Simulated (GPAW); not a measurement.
# Screening of a field by 1T-BiTeI monolayer, part 2 of 2

How does 1T-BiTeI monolayer screen a perpendicular field?

GPAW 26.7.0; GPAW, PAW setups; layer in a repeated cell with vacuum, relaxation of atoms and in-plane cell (the session's first sound run).

So far. Step 8 (In a field): The dipole is now 0.0907 e Å, against 0.034 in the run without a field. Step 9 (Field on): The dipole is now 0.147 e Å, against 0.034 in the run without a field.

**10. Field on**

Level of this step: GPAW, PAW setups; slab in vacuum (GPAW).

Contents of run.py:

```python
import json
import numpy as np
from ase import Atoms
from gpaw import GPAW, PW
from gpaw.external import ConstantElectricField

slab = Atoms(
    ['I', 'Bi', 'Te'],
    positions=[
        [2.20931, 1.27554, 9.00000],
        [0.00000, 0.00000, 11.06936],
        [-0.00000, 2.55109, 12.77241]],
    cell=[[4.41861, -0.0, 0.0], [-2.2093, 3.82663, 0.0], [0.0, 0.0, 21.7724]],
    pbc=[True, True, False])

slab.calc = GPAW(mode=PW(400), xc='PBE', kpts={'size': (9, 9, 1), 'gamma': True},
                 occupations={'name': 'fermi-dirac', 'width': 0.05}, nbands='160%',
                 convergence={'density': 1e-05}, maxiter=200,
                 poissonsolver={'dipolelayer': 'xy'},
                 external=ConstantElectricField(0.3, [0, 0, 1]),
                 symmetry={'tolerance': 1e-3}, txt='slab.txt')
result = {}
energy = slab.get_potential_energy()
fermi = slab.calc.get_fermi_level()
v = slab.calc.get_electrostatic_potential().mean((0, 1)) - fermi
n = slab.calc.get_pseudo_density().mean((0, 1))
L = slab.cell[2, 2]
z = np.arange(len(v)) * L / len(v)
low, high = slab.positions[:, 2].min(), slab.positions[:, 2].max()
below, above = np.interp([low - 6.8, high + 6.8], z, v)
slopes = [np.interp(x, z, np.gradient(v, z)) for x in (low - 6.8, high + 6.8)]
eps = np.array([[slab.calc.get_eigenvalues(k, s) for k in range(len(slab.calc.get_ibz_k_points()))]
                for s in range(slab.calc.get_number_of_spins())]) - fermi
top, bottom = eps[eps < 0].max(), eps[eps > 0].min()
dipole = slab.get_dipole_moment()[2]
print(f'energy {energy:.4f} eV, Fermi level {fermi:.4f} eV, dipole {dipole:.5f} e A')
print(f'potential 6.8 A off the faces, from the Fermi level: lower {below:.4f} eV, upper {above:.4f} eV')
print(f'slope of the potential there: lower {slopes[0]:.5f}, upper {slopes[1]:.5f} eV/A')
print(f'nearest levels on the mesh: {top:.4f} and {bottom:.4f} eV')
print('magnetic moment', round(slab.get_magnetic_moment(), 3))
result.update(energy=energy, fermi=fermi, dipole=dipole, below=below, above=above, slopes=slopes, edges=[top, bottom],
              z=z.tolist(), v=v.tolist(), n=n.tolist(), positions=slab.positions.tolist(),
              forces=slab.get_forces(apply_constraint=False).tolist(), moments=slab.get_magnetic_moments().tolist())
json.dump(result, open('result.json', 'w'))
```

On the command line:

```sh
OMP_NUM_THREADS=1 OPENBLAS_NUM_THREADS=1 python run.py
```

Output:

```text
energy -10.4591 eV, Fermi level -2.0333 eV, dipole 0.20317 e A
potential 6.8 A off the faces, from the Fermi level: lower 6.0988 eV, upper 3.9236 eV
slope of the potential there: lower 0.00022, upper 0.00022 eV/A
nearest levels on the mesh: -0.8041 and 0.6915 eV
magnetic moment 0.0
```

Elapsed: 2.2 min, on 1 thread of Arm Neoverse V1, shared host; peak memory 0.39 GiB.

The dipole is now 0.203 e Å, against 0.034 in the run without a field.

**11. The series**

The members are put on one axis.

This step: induced dipole against applied field (GPAW 26.7.0).

Dipole along the normal against field:

```csv
field (V/Å),dipole along the normal (e·Å)
-0.200,-0.0782
-0.100,-0.0219
-0.050,0.00630
0.000,0.0343
0.050,0.0626
0.100,0.0907
0.200,0.147
0.300,0.203
```

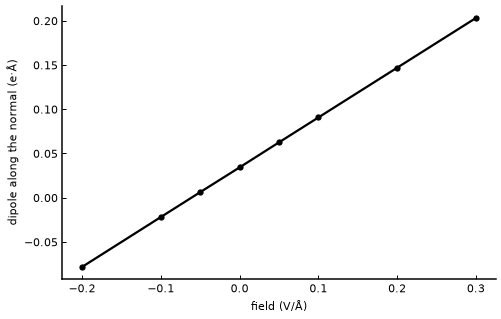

Dipole along the normal against field.

**12. A changed run**

One more run, with changed settings.

This step: GPAW, PAW setups; slab in vacuum (GPAW 26.7.0).

run.py: that of step 10 with these lines changed.

```diff
@@ -4,3 +4,2 @@
 from gpaw import GPAW, PW
-from gpaw.external import ConstantElectricField
 
@@ -16,6 +15,5 @@
 slab.calc = GPAW(mode=PW(400), xc='PBE', kpts={'size': (9, 9, 1), 'gamma': True},
-                 occupations={'name': 'fermi-dirac', 'width': 0.05}, nbands='160%',
-                 convergence={'density': 1e-05}, maxiter=200,
+                 occupations={'name': 'fermi-dirac', 'width': 2.0}, nbands='160%',
+                 convergence={'density': 1e-05}, maxiter=75,
                  poissonsolver={'dipolelayer': 'xy'},
-                 external=ConstantElectricField(0.3, [0, 0, 1]),
                  symmetry={'tolerance': 1e-3}, txt='slab.txt')
```

Output:

```text
energy -9.7951 eV, Fermi level -3.0953 eV, dipole 0.00199 e A
potential 6.8 A off the faces, from the Fermi level: lower 7.1096 eV, upper 7.0891 eV
slope of the potential there: lower -0.07831, upper 0.07480 eV/A
nearest levels on the mesh: -1.2851 and 0.4536 eV
magnetic moment 0.0
```

It took 2 min on 1 thread; peak memory 0.25 GiB.

The run finished. A setting was moved off its sound value on purpose, so it serves as a test and not as the result.

The fault put into the input: a smearing of electronvolts (width = 2.0).

**13. Summary of results**

```yaml
work_function_upper_and_lower_face_fermi_level_placed_in_the_gap_by_the_smearing: 4.846 and 5.214 eV
ionisation_energy_from_the_upper_face_highest_filled_level_on_the_mesh: 5.66 eV
electron_affinity_from_the_upper_face_lowest_empty_kohn_sham_level_on_the_mesh: 4.14 eV
dipole_along_the_normal: 0.0343 e Å
induced_dipole_per_field: 0.563 e Å per V/Å
out_of_plane_polarisability_per_area_alpha_eps_0_a: 6.02 Å
```

**Reading.** The field induces 0.563 e Å per V/Å, a polarisable thickness α/(ε0 A) of 6.02 Å beside 3.77 Å between the outermost nuclei. A perfect conductor would give the distance between its two image planes; a dielectric of thickness t gives t(1 - 1/ε). The two faces differ by 0.37 eV, the step that the slab's dipole makes (e p/(ε0 A) gives 0.37 eV), so the dipole layer is needed. The levels nearest the Fermi level on the mesh lie 1.51 eV apart, so the slab is gapped there: the smearing puts the Fermi level inside the gap, and from either face the ionisation energy is the work function plus 0.81 eV. Both are Kohn-Sham levels on the mesh, and semilocal gaps are too small, so the affinity tends to come out too large and the ionisation energy too small. The induced dipole is linear in the field over this range. With elements this heavy, spin-orbit coupling can move band edges by tenths of an eV. The relaxation of atoms and cell ran in a fully periodic cell without the dipole layer, so the atoms of this polar layer felt a small spurious field. The layer's cell and atoms come from the relaxation; spin-orbit coupling and temperature are left out.

[Logs are printed without paths, hosts, clocks, repeated set-up lines and the standing remarks that a program may print on its own settings, such as how far it seeks lower states.]

[Hosts, paths, dates, database ids (printed as entryN), source tags and the programs' standing remarks are cut or masked in the printed files.]
